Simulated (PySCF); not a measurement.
**C3H11PSi2: density, localisation and related maps**

```yaml
atoms:
  - { symbol: C, position_ang: [1.5488, -0.4289, 0.7699] }
  - { symbol: C, position_ang: [0.7523, -0.4930, -0.5301] }
  - { symbol: C, position_ang: [0.3457, 0.9115, -0.9805] }
  - { symbol: Si, position_ang: [-1.0747, 1.6299, 0.0866] }
  - { symbol: P, position_ang: [-2.3481, -0.1622, 0.5516] }
  - { symbol: Si, position_ang: [-0.8313, -1.5657, -0.3155] }
  - { symbol: H, position_ang: [0.9382, -0.0176, 1.5731] }
  - { symbol: H, position_ang: [1.8857, -1.4197, 1.0682] }
  - { symbol: H, position_ang: [2.4255, 0.2082, 0.6543] }
  - { symbol: H, position_ang: [1.3964, -0.9363, -1.2971] }
  - { symbol: H, position_ang: [1.2148, 1.5723, -0.9760] }
  - { symbol: H, position_ang: [-0.0031, 0.8665, -2.0156] }
  - { symbol: H, position_ang: [-1.8667, 2.5881, -0.6876] }
  - { symbol: H, position_ang: [-0.5783, 2.2844, 1.3020] }
  - { symbol: H, position_ang: [-1.9187, -0.2999, 1.8560] }
  - { symbol: H, position_ang: [-0.5705, -2.7141, 0.5536] }
  - { symbol: H, position_ang: [-1.3230, -2.0113, -1.6227] }
```

Geometry: GFN2-xTB.

Level of theory: PySCF 2.14.0, PBE0/pcSseg-1, SCF density, gas phase, non-relativistic.

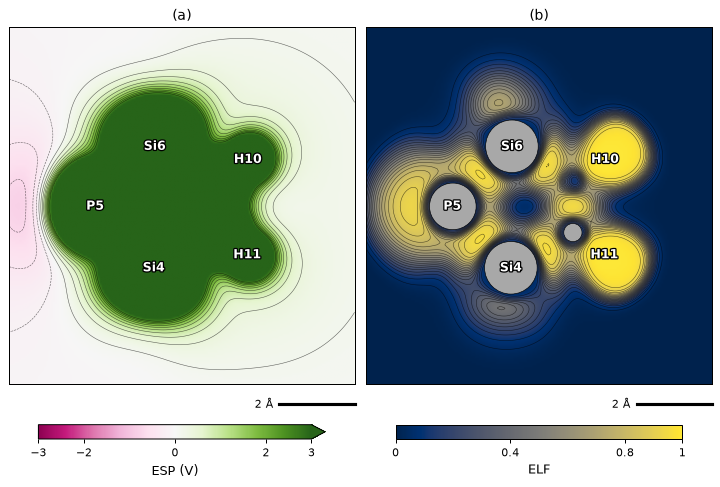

Figure 1. (a) molecular electrostatic potential; (b) electron localisation function on the plane of atoms Si4, P5 and Si6. Grey discs cover the atomic cores in the ELF map.

### Read the bonding off the picture.

- Atoms in the plane: Si, P and H.
- Si–P (2.24 Å): the ELF peaks at about 0.95 between the atoms, as expected for localised, covalent bonding.
- The ELF also peaks beside P5, away from the bonds: lone-pair regions.
- In this plane, outside the dense part of the molecule, the potential is most negative (−0.8 V) near P5.

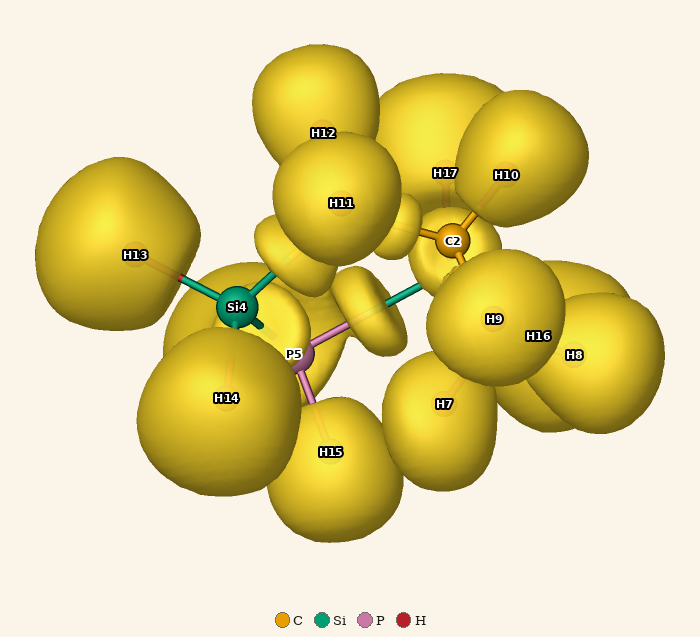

Figure 2. Isosurface of the ELF at 0.8 (yellow), seen from one side. Core shells and regions of very low density are left out.

### Identify the bonds, lone pairs and shells in this picture.

The surface consists of two regions between bonded C–C atoms (shared pairs), two regions between bonded C–Si atoms (shared pairs), eleven regions around hydrogen nuclei and one region on P in which the atom's valence shell and bonds are merged. Along the contacts the grid gives the following. C–C (1.53 Å): the ELF peaks at about 0.95 between the atoms: a covalent bond. C–Si (1.92 Å): the ELF peaks at about 0.95 between the atoms (a covalent bond).

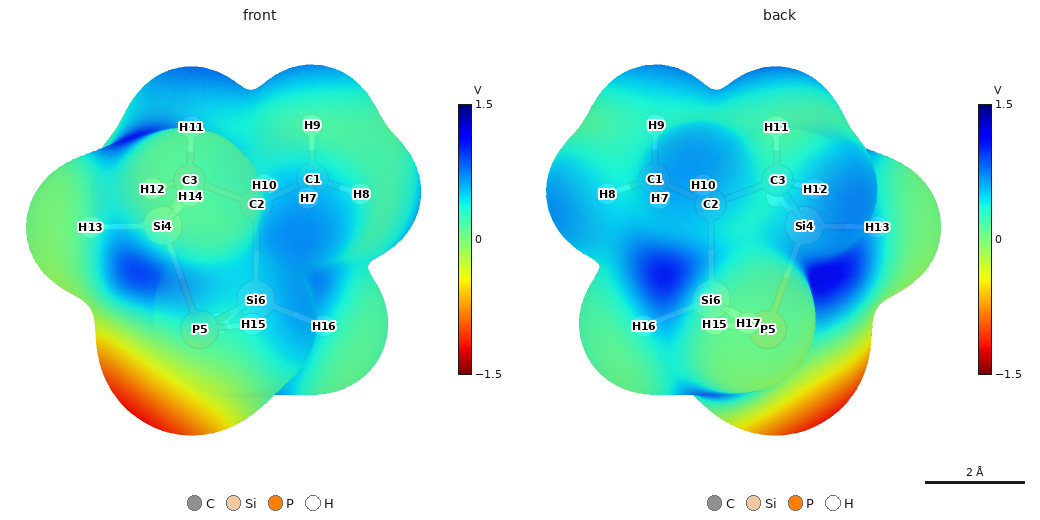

Figure 3. The electrostatic potential painted on the density surface at 0.002 e/bohr³, seen from the front and from behind; red is negative and blue positive.

### Describe the electrostatic potential map.

The most negative region (about −1.2 V, or −28 kcal/mol for a unit charge) lies over P5, the most positive (about +1.1 V, or +25 kcal/mol for a unit charge) over Si4 and Si6.

### What dipole moment does the calculation give?

Its dipole moment is 2.10 D.

The PBE0/pcSseg-1 NMR shielding run behind this (17 atoms in its input) needed 61 s (wall time) on one thread of Arm Neoverse N1, with a peak memory of 0.75 GiB. The host was shared with other jobs, which can slow a run.
